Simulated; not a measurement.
# Geometry relaxation of SnNHF

The run: geometry relaxation of SnNHF, multiplicity 2. Method and program: PBE0/def2-SVP, UKS, core potentials def2-SVP.

Figures and captions count atoms from 1; the log counts them from 0 in places.

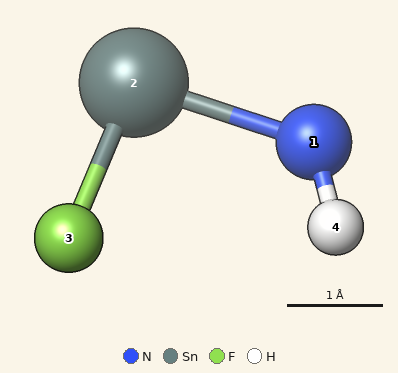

The input geometry (ball-and-stick view, seen at a tilt; atoms are numbered from 1 in the order of the input). Sticks mark near contacts. Bond lengths as drawn: F–Sn 1.95 Å, H–N 1.01 Å and N–Sn 2.00 Å.

### Results in brief

| quantity | value |
| --- | --- |
| outcome | converged |
| total energy | −369.178413 hartree |
| basis functions | 59 |
| largest force | 0.011 eV/Å |
| ⟨S²⟩ | 0.759 |
| SCF solution under orbital rotations | stable |
| dipole moment | 2.96 D |
| hardware | 1 thread of Arm Neoverse V2, 24 GiB of memory available, shared host |
| wall time | 60 s |
| peak memory | 0.17 GiB |

### The input
```yaml
crystal:
  periodic: [false, false, false]
  atoms:
    - {symbol: "N", position_ang: [-0.302900, 0.495500, -0.393300]}
    - {symbol: Sn, position_ang: [0.338900, -0.053700, 1.423200]}
    - {symbol: F, position_ang: [0.966900, -1.775900, 0.754300]}
    - {symbol: H, position_ang: [-0.206200, -0.108900, -1.196600]}
basis:
  gaussian:
    orbitals: def2-SVP
magnetization:
  spin_polarized: true
  initial_magnetization: 1
hamiltonian:
  xc: pbe0
relax: {}
```

Run as:
```bash
dft run in.yaml --threads 1 --pin off --max-ram 3480MiB --events-out events.jsonl --progress --plain --runs-dir runs
```

### Log
```
The last accepted step is kept in runs//last_step.txt (removed where the run ends without a failure and the disk answers)
Functional definition: PBE0
  name "PBE0"
  parameter a = 0.25
  parameter kappa = 0.804
  parameter beta = 0.06672455060314922
  exchange = (1 - a)*pbe_x(kappa = kappa, mu = beta*pi^2/3) + a*exact_x
  correlation = pbe_c(beta = beta)
731 factors; integrals over basis functions are off by at most 1.7e-4 eV
mean field evaluation 1: about -10030.7191 eV, gradient 5.2e1 eV
mean field evaluation 2: about -9923.2780 eV, gradient 1.1e2 eV
mean field evaluation 4: about -10043.3172 eV, gradient 2.2e1 eV
mean field evaluation 8: about -10045.5785 eV, gradient 2.3e-1 eV
mean field evaluation 16: about -10045.6100 eV, gradient 1.2e-3 eV
mean field evaluation 32: about -10045.6173 eV, gradient 4.3e-2 eV
mean field -10045.61735975 eV, -369.1696288069 hartree, gradient 6.0e-6 eV, S^2 0.760662; 3 other end points of the search recorded, 0 dependent functions left out
the calculation of the forces begins
reference -10045.61738203 eV, -369.1696296255 hartree; 20, 19 occupied and 39, 40 virtual orbitals, 731 factors
relax step   1: F+E_penalty+E_count = -10045.61735975 eV  Δ(F+E_penalty+E_count) = +0.000e0 eV  max|allowed force component| = 1.159e0 eV/Å  Δτ_max = 0.0000 Å  (160 SCF iters, accepted)
these checks for a lower state are left out or cut short: starts, cluster_reference, orbital_swaps, neighbouring_geometries, increment
731 factors; integrals over basis functions are off by at most 2.2e-4 eV
mean field -10045.74882385 eV, -369.1744600233 hartree, gradient 2.4e-5 eV, S^2 0.756661; 0 other end points of the search recorded, 0 dependent functions left out
[... from here on the field's lines of each further geometry are left out, up to the last ...]
relax step   2: F+E_penalty+E_count = -10045.74882385 eV  Δ(F+E_penalty+E_count) = -1.315e-1 eV  max|allowed force component| = 1.464e0 eV/Å  Δτ_max = 0.1950 Å  (50 SCF iters, accepted)
relax step   3: F+E_penalty+E_count = -10045.73095507 eV  Δ(F+E_penalty+E_count) = +1.787e-2 eV  max|allowed force component| = 1.483e0 eV/Å  Δτ_max = 0.1944 Å  (47 SCF iters, rejected (line search))
relax step   4: F+E_penalty+E_count = -10045.80414821 eV  Δ(F+E_penalty+E_count) = -5.532e-2 eV  max|allowed force component| = 6.231e-1 eV/Å  Δτ_max = 0.0970 Å  (49 SCF iters, accepted)
relax step   5: F+E_penalty+E_count = -10045.82773234 eV  Δ(F+E_penalty+E_count) = -2.358e-2 eV  max|allowed force component| = 2.847e-1 eV/Å  Δτ_max = 0.1000 Å  (48 SCF iters, accepted)
relax step   6: F+E_penalty+E_count = -10045.83490364 eV  Δ(F+E_penalty+E_count) = -7.171e-3 eV  max|allowed force component| = 2.408e-1 eV/Å  Δτ_max = 0.0457 Å  (44 SCF iters, accepted)
relax step   7: F+E_penalty+E_count = -10045.84695916 eV  Δ(F+E_penalty+E_count) = -1.206e-2 eV  max|allowed force component| = 2.199e-1 eV/Å  Δτ_max = 0.1269 Å  (44 SCF iters, accepted)
relax step   8: F+E_penalty+E_count = -10045.82381303 eV  Δ(F+E_penalty+E_count) = +2.315e-2 eV  max|allowed force component| = 1.059e0 eV/Å  Δτ_max = 0.1712 Å  (42 SCF iters, rejected (line search))
relax step   9: F+E_penalty+E_count = -10045.85398035 eV  Δ(F+E_penalty+E_count) = -7.021e-3 eV  max|allowed force component| = 7.484e-2 eV/Å  Δτ_max = 0.0856 Å  (41 SCF iters, accepted)
relax step  10: F+E_penalty+E_count = -10045.85466516 eV  Δ(F+E_penalty+E_count) = -6.848e-4 eV  max|allowed force component| = 7.588e-2 eV/Å  Δτ_max = 0.0205 Å  (45 SCF iters, accepted)
relax step  11: F+E_penalty+E_count = -10045.85470907 eV  Δ(F+E_penalty+E_count) = -4.391e-5 eV  max|allowed force component| = 2.165e-1 eV/Å  Δτ_max = 0.0614 Å  (42 SCF iters, accepted)
relax step  12: F+E_penalty+E_count = -10045.85602525 eV  Δ(F+E_penalty+E_count) = -1.316e-3 eV  max|allowed force component| = 4.412e-2 eV/Å  Δτ_max = 0.0221 Å  (44 SCF iters, accepted)
relax step  13: F+E_penalty+E_count = -10045.85422423 eV  Δ(F+E_penalty+E_count) = +1.801e-3 eV  max|allowed force component| = 2.588e-1 eV/Å  Δτ_max = 0.0651 Å  (42 SCF iters, rejected (line search))
relax step  14: F+E_penalty+E_count = -10045.85594040 eV  Δ(F+E_penalty+E_count) = +8.485e-5 eV  max|allowed force component| = 9.175e-2 eV/Å  Δτ_max = 0.0325 Å  (43 SCF iters, rejected (line search))
relax step  15: F+E_penalty+E_count = -10045.85633213 eV  Δ(F+E_penalty+E_count) = -3.069e-4 eV  max|allowed force component| = 1.278e-2 eV/Å  Δτ_max = 0.0156 Å  (45 SCF iters, accepted)
relax step  16: F+E_penalty+E_count = -10045.85635133 eV  Δ(F+E_penalty+E_count) = -1.920e-5 eV  max|allowed force component| = 1.290e-2 eV/Å  Δτ_max = 0.0051 Å  (37 SCF iters, accepted)
the calculation of the forces begins
reference -10045.85638767 eV, -369.1784129210 hartree; 20, 19 occupied and 39, 40 virtual orbitals, 731 factors
relax step  17: F+E_penalty+E_count = -10045.85636464 eV  Δ(F+E_penalty+E_count) = -1.331e-5 eV  max|allowed force component| = 8.542e-3 eV/Å  Δτ_max = 0.0028 Å  (35 SCF iters, accepted)
731 factors; integrals over basis functions are off by at most 2.2e-4 eV
mean field evaluation 192: about -10045.8564 eV, gradient 3.1e-4 eV
```

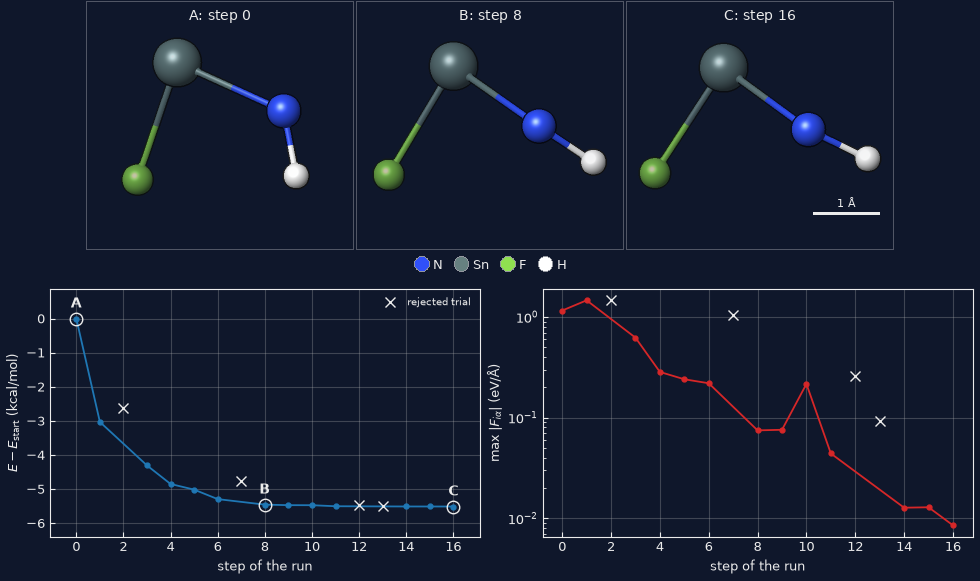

Frames of the relaxation (ball-and-stick view, seen at a tilt) above the curves, on which the letters mark them (the first geometry is step 0 here and step 1 in the log).

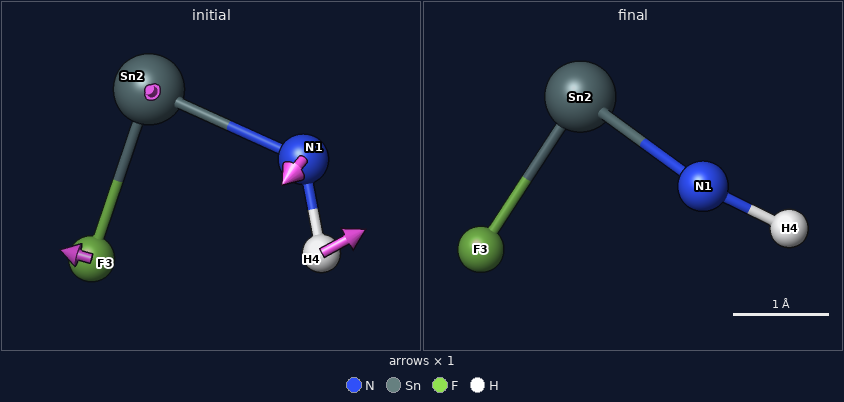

Before (left) and after (right) the relaxation, at one scale (ball-and-stick view, seen at a tilt). The pink arrows give the displacements, at true length. H4 moves most after the best rigid fit: 0.55 Å. By element the largest moves are H 0.55 Å, N 0.43 Å, F 0.36 Å, Sn 0.21 Å. Among the contacts that change: N1–Sn2 2.003 → 2.065 Å, N1–H4 1.010 → 1.028 Å, Sn2–F3 1.951 → 1.961 Å. Among the angles that change: Sn2–N1–H4 121.8° → 129.0°, N1–Sn2–F3 92.0° → 95.1°. After 16 geometry steps the energy has fallen by 5.51 kcal/mol. The largest force component goes from 1.2 to 0.0085 eV/Å. The line search rejected the trial steps at points 2, 7, 12, 13 (counted from 0) and went back. (Atoms are counted from 1 in the order of the input.)

```
mean field -10045.85636464 eV, -369.1784120744 hartree, gradient 2.3e-5 eV, S^2 0.759352; 3 other end points of the search recorded, 0 dependent functions left out
the calculation of the forces begins
reference -10045.85638767 eV, -369.1784129210 hartree; 20, 19 occupied and 39, 40 virtual orbitals, 731 factors
Total energy: -10045.85638767 eV, -369.1784129210 hartree
Atom 0 at     0.049059     0.402899    -0.562919 Å, force    -0.002057    -0.003870     0.001385 eV/Å
Atom 1 at     0.166296    -0.220450     1.402161 Å, force    -0.005582     0.008542    -0.002955 eV/Å
Atom 2 at     1.246606    -1.811488     1.017811 Å, force     0.004510    -0.006030    -0.002399 eV/Å
Atom 3 at    -0.665262     0.186039    -1.269453 Å, force     0.003129     0.001359     0.003968 eV/Å
Dipole moment:    -0.532961     0.258154     0.167219 e Å
```

### Trajectory as extended XYZ (Å, eV, eV/Å), 17 frames, from step=1 to step=17
```
4
Properties=species:S:1:pos:R:3:forces:R:3 step=1 energy=-10045.61736
N    -0.3029    0.4955   -0.3933    0.0340   0.9096  -0.3507
Sn    0.3389   -0.0537    1.4232   -0.0324  -0.0166   1.1591
F     0.9669   -1.7759    0.7543    0.2889  -0.3119  -0.1360
H    -0.2062   -0.1089   -1.1966   -0.2906  -0.5811  -0.6724
4
Properties=species:S:1:pos:R:3:forces:R:3 step=2 energy=-10045.74882
N    -0.1372    0.5829   -0.4474   -0.2751  -1.0792  -1.4641
Sn    0.2558   -0.1045    1.4732    0.0120  -0.2766  -0.0162
F     1.0447   -1.7752    0.7758    0.0034   0.1517   0.1232
H    -0.3666   -0.1462   -1.2140    0.2598   1.2041   1.3571
4
Properties=species:S:1:pos:R:3:forces:R:3 step=3 energy=-10045.73096 accepted=F
N     0.0434    0.5789   -0.5191   -1.2839  -1.4826  -1.1827
Sn    0.1546   -0.1643    1.4518    0.2126  -0.2392  -0.3671
F     1.1385   -1.7677    0.8339   -0.1638   0.2569   0.1948
H    -0.5398   -0.0899   -1.1790    1.2352   1.4648   1.3550
4
Properties=species:S:1:pos:R:3:forces:R:3 step=4 energy=-10045.80415
N    -0.1087    0.6211   -0.4945   -0.1257  -0.6107  -0.6231
Sn    0.2289   -0.1435    1.4228    0.0013  -0.0784   0.2206
F     1.0989   -1.8138    0.8464   -0.0194   0.1211  -0.0470
H    -0.4224   -0.1067   -1.1871    0.1439   0.5680   0.4495
4
Properties=species:S:1:pos:R:3:forces:R:3 step=5 energy=-10045.82773
N    -0.0230    0.5725   -0.5115   -0.1188  -0.2847  -0.0429
Sn    0.1869   -0.1515    1.4481    0.0221  -0.0056  -0.1686
F     1.1094   -1.7711    0.8208   -0.0004   0.0336   0.0695
H    -0.4766   -0.0929   -1.1698    0.0971   0.2568   0.1420
4
Properties=species:S:1:pos:R:3:forces:R:3 step=6 energy=-10045.83490
N    -0.0152    0.5556   -0.5183    0.0564  -0.0622   0.2408
Sn    0.1868   -0.1615    1.4453   -0.0175   0.0642  -0.2001
F     1.1267   -1.7782    0.8475    0.0260  -0.0136   0.0400
H    -0.5016   -0.0588   -1.1870   -0.0649   0.0116  -0.0807
4
Properties=species:S:1:pos:R:3:forces:R:3 step=7 energy=-10045.84696
N     0.0209    0.5048   -0.5300   -0.1779  -0.2120  -0.0826
Sn    0.1783   -0.1861    1.4352   -0.0286   0.0684  -0.1557
F     1.1760   -1.7926    0.9156    0.0309  -0.0337   0.0185
H    -0.5785    0.0310   -1.2332    0.1756   0.1773   0.2199
4
Properties=species:S:1:pos:R:3:forces:R:3 step=8 energy=-10045.82381 accepted=F
N     0.0536    0.4327   -0.5529   -0.9714  -0.3993  -0.9332
Sn    0.1734   -0.2208    1.4157   -0.0146   0.0136  -0.1218
F     1.2416   -1.8178    1.0142   -0.0141   0.0259  -0.0037
H    -0.6719    0.1629   -1.2894    1.0000   0.3598   1.0587
4
Properties=species:S:1:pos:R:3:forces:R:3 step=9 energy=-10045.85398
N     0.0422    0.4502   -0.5417   -0.0454  -0.0061  -0.0391
Sn    0.1673   -0.1976    1.4200    0.0531  -0.0748  -0.0224
F     1.2091   -1.7989    0.9572   -0.0307   0.0490   0.0469
H    -0.6219    0.1033   -1.2479    0.0229   0.0319   0.0147
4
Properties=species:S:1:pos:R:3:forces:R:3 step=10 energy=-10045.85467
N     0.0371    0.4520   -0.5452   -0.0066  -0.0236  -0.0413
Sn    0.1739   -0.2060    1.4116   -0.0551   0.0746   0.0621
F     1.2146   -1.8061    0.9756    0.0579  -0.0759  -0.0243
H    -0.6288    0.1171   -1.2545    0.0038   0.0249   0.0035
4
Properties=species:S:1:pos:R:3:forces:R:3 step=11 energy=-10045.85471
N     0.0634    0.4210   -0.5721    0.1544   0.0336   0.2165
Sn    0.1572   -0.2216    1.3961   -0.0002   0.0357  -0.0249
F     1.2403   -1.8088    1.0083    0.0126  -0.0206  -0.0029
H    -0.6642    0.1663   -1.2446   -0.1667  -0.0487  -0.1887
4
Properties=species:S:1:pos:R:3:forces:R:3 step=12 energy=-10045.85602
N     0.0455    0.4226   -0.5592    0.0101  -0.0157  -0.0197
Sn    0.1686   -0.2177    1.4008   -0.0121   0.0102   0.0441
F     1.2395   -1.8138    1.0104    0.0072  -0.0024  -0.0166
H    -0.6569    0.1659   -1.2644   -0.0052   0.0078  -0.0079
4
Properties=species:S:1:pos:R:3:forces:R:3 step=13 energy=-10045.85422 accepted=F
N     0.0694    0.3827   -0.5805   -0.2588  -0.0502  -0.1858
Sn    0.1555   -0.2320    1.3908    0.0385  -0.0344  -0.0384
F     1.2641   -1.8143    1.0412   -0.0345   0.0399   0.0102
H    -0.6924    0.2206   -1.2639    0.2548   0.0446   0.2140
4
Properties=species:S:1:pos:R:3:forces:R:3 step=14 energy=-10045.85594 accepted=F
N     0.0590    0.3952   -0.5703   -0.0161  -0.0059   0.0711
Sn    0.1603   -0.2229    1.4026    0.0179   0.0005  -0.0917
F     1.2499   -1.8089    1.0194   -0.0118   0.0088   0.0177
H    -0.6725    0.1936   -1.2641    0.0101  -0.0034   0.0030
4
Properties=species:S:1:pos:R:3:forces:R:3 step=15 energy=-10045.85633
N     0.0505    0.4082   -0.5626   -0.0128  -0.0095  -0.0013
Sn    0.1656   -0.2194    1.4027    0.0006   0.0028  -0.0091
F     1.2441   -1.8112    1.0139   -0.0001   0.0008   0.0004
H    -0.6634    0.1793   -1.2664    0.0123   0.0059   0.0100
4
Properties=species:S:1:pos:R:3:forces:R:3 step=16 energy=-10045.85635
N     0.0507    0.4047   -0.5635   -0.0129  -0.0078  -0.0015
Sn    0.1654   -0.2202    1.4021    0.0022   0.0001  -0.0107
F     1.2460   -1.8114    1.0166   -0.0021   0.0030   0.0011
H    -0.6653    0.1839   -1.2676    0.0127   0.0046   0.0111
4
Properties=species:S:1:pos:R:3:forces:R:3 step=17 energy=-10045.85636
N     0.0491    0.4029   -0.5629   -0.0021  -0.0039   0.0014
Sn    0.1663   -0.2205    1.4022   -0.0056   0.0085  -0.0030
F     1.2466   -1.8115    1.0178    0.0045  -0.0060  -0.0024
H    -0.6653    0.1860   -1.2695    0.0031   0.0014   0.0040
```
